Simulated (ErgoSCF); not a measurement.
**CH2AlN (SMILES [CH]1=[N][AlH]1) at 6 levels**

We compute a comparison of 6 runs (HF/3-21G, HF/Ahlrichs VDZ, HF/def2-SVP, B3LYP/6-31G*, PBE0/cc-pVDZ, PBE0/def2-SVP) of CH2AlN. 

The results are computed with ErgoSCF 3.8.

2 further runs of the same task are left out: 2 set aside as unsound or not needed.

**1. The structure to begin with**

CH2AlN has 5 atoms, charge 0, and is taken as a singlet. As SMILES, `[CH]1=[N][AlH]1`. Geometry: a GFN2-xTB relaxation, a rough one for these elements and not checked as a minimum.

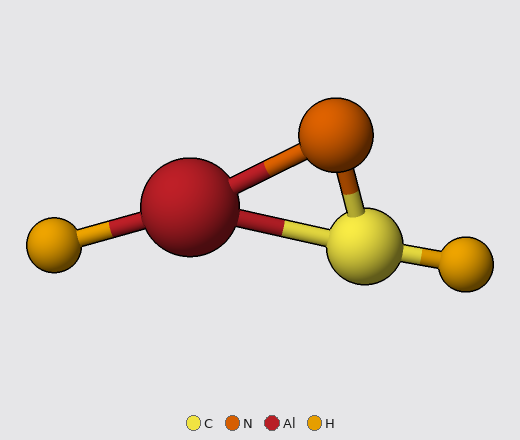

The structure, seen from a chosen angle (carbon yellow, nitrogen orange, aluminium red, hydrogen amber).

**2. The energy at HF/3-21G (run 1)**

ergo.in

```
# single point, CH2AlN
set_nthreads(1)
molecule_inline Angstrom
C  -0.670360 -0.638600 -0.126680
N  0.126560 -0.635950 0.968970
Al 0.650630 0.750580 -0.034850
H  -1.407650 -1.453830 -0.137470
H  1.300820 1.977810 -0.669970
EOF
scf.max_number_of_iterations = 120
scf.output_mulliken_pop = 1
scf.use_diagonalization = 1
basis = "3-21G"
tmpdir = "."
run "HF"
```

The basis set 3-21G is read from a file made from the Basis Set Exchange's data (not shown).

On the command line:

```bash
$ ergo < ergo.in
```

Output:

```text
[...]
INSC SCF_general constructor, number of basis functions: 35
[...]
INSC Energy   1 =       -196.71629613486
[...]
INDE E_LUMO =          0.06494358665
[...]
INSC Energy  17 =       -333.43983633943  ( diff     -0.000000000010573 )
[...]
RESC CONVERGED after  17 iterations.
RESC FINAL ENERGY:       -333.43983633943
[...]
INSC SCF: dipole_moment_x [atomic units] =       0.49205408
INSC SCF: dipole_moment_y [atomic units] =       0.98595015
INSC SCF: dipole_moment_z [atomic units] =      -0.55025094
[...]
```

Wall time 1.6 s (1 thread of Arm Neoverse V2, shared host); peak memory 0.26 GiB.

**3. A single-point energy at HF/Ahlrichs VDZ (Cartesian functions) (run 2)**

run.inp

```
# HF on CH2AlN
set_nthreads(1)
molecule_inline Angstrom
C  -0.670360 -0.638600 -0.126680
N  0.126560 -0.635950 0.968970
Al 0.650630 0.750580 -0.034850
H  -1.407650 -1.453830 -0.137470
H  1.300820 1.977810 -0.669970
EOF
scf.output_mulliken_pop = 1
spin_polarization = 0
scf.max_number_of_iterations = 100
use_6_d_functions = 1
tmpdir = "."
basis = "Ahlrichs-VDZ"
run "HF"
```

On the command line:

```bash
$ ergo run.inp
```

Output:

```text
[...]
INMA  use_6_d_functions := 1
[...]
INSC Energy   1 =       -201.38637330573
[...]
INDE PURIFICATION CONVERGED after 36 iterations
[...]
INDE PURIFICATION CONVERGED after 44 iterations
[...]
INDE PURIFICATION CONVERGED after 27 iterations
[...]
INDE PURIFICATION CONVERGED after 27 iterations
[...]
INDE E(LUMO) - E(HOMO) <=          0.42625863311 =         11.59908836179 eV
[...]
INSC Energy  19 =       -335.07244936721  ( diff     -0.000000000002046 )
[...]
RESC CONVERGED after  19 iterations.
RESC FINAL ENERGY:       -335.07244936721
[...]
INSC SCF: dipole_moment_x [atomic units] =       0.54569465
INSC SCF: dipole_moment_y [atomic units] =       1.10951657
INSC SCF: dipole_moment_z [atomic units] =      -0.63004213
[...]
```

Run time: 3.6 s. Hardware: 1 thread of Arm Neoverse V2, shared host; peak memory 0.26 GiB.

Runs 3 to 5 aren't shown in full; the table further down has their settings and results.

**4. The energy at PBE0/def2-SVP (run 6)**

molecule.xyz

```xyz
5
CH2AlN
C     -0.670360    -0.638600    -0.126680
N      0.126560    -0.635950     0.968970
Al     0.650630     0.750580    -0.034850
H     -1.407650    -1.453830    -0.137470
H      1.300820     1.977810    -0.669970
```

input.ego

```
set_nthreads("env")
molecule "molecule.xyz"
scf.max_number_of_iterations = 120
scf.output_mulliken_pop = 1
XC.angint = 41
tmpdir = "."
XC.sparse_mode = 0
basis = "def2-SVP"
scf.use_diagonalization = 1
XC.radint = 1e-11
run "PBE0"
```

The basis set def2-SVP is read from a file made from the Basis Set Exchange's data (not shown).

On the command line:

```bash
$ ergo < input.ego
```

Output:

```text
[...]
INDF Weighted mixed functional:
[...]
INSC Energy   1 =       -141.33926584096
[...]
INDE E_LUMO =         -0.03879399566
[...]
INSC Energy  32 =       -336.01840986540  ( diff     -0.000000000005116 )
[...]
RESC CONVERGED after  32 iterations.
RESC FINAL ENERGY:       -336.01840986540
[...]
INSC SCF: dipole_moment_x [atomic units] =       0.42644336
INSC SCF: dipole_moment_y [atomic units] =       0.78659269
INSC SCF: dipole_moment_z [atomic units] =      -0.39180340
[...]
```

It took 21 s on 1 thread of Arm Neoverse V2, shared host; peak memory 0.26 GiB.

**5. Overview of the runs**

```csv
run,level,Cartesian functions,solver,energy (Eh),dipole moment (D),wall time
1,HF/3-21G,no,diagonalisation,-333.439836,3.13,1.6 s
2,HF/Ahlrichs VDZ (Cartesian functions),yes,purification,-335.072449,3.53,3.6 s
3,HF/def2-SVP,no,diagonalisation,-335.153062,3.12,9 s
4,B3LYP/6-31G* (spherical functions),no,diagonalisation,-336.398640,2.37,9.6 s
5,PBE0/cc-pVDZ,no,diagonalisation,-336.168518,2.37,36 s
6,PBE0/def2-SVP,no,diagonalisation,-336.018410,2.48,21 s
```

**6. What came out**

| quantity | value |
| --- | --- |
| run 6: total energy | -336.01841 Eh |
| run 6: dipole moment | 2.48 D |

What this shows: The dipole moment (its size) runs from 2.37 D (B3LYP/6-31G*) to 3.53 D (HF/Ahlrichs VDZ). The two ends differ in method and basis. Totals of different functionals can't be ranked against each other. All runs together took 81 s, the longest 36 s.
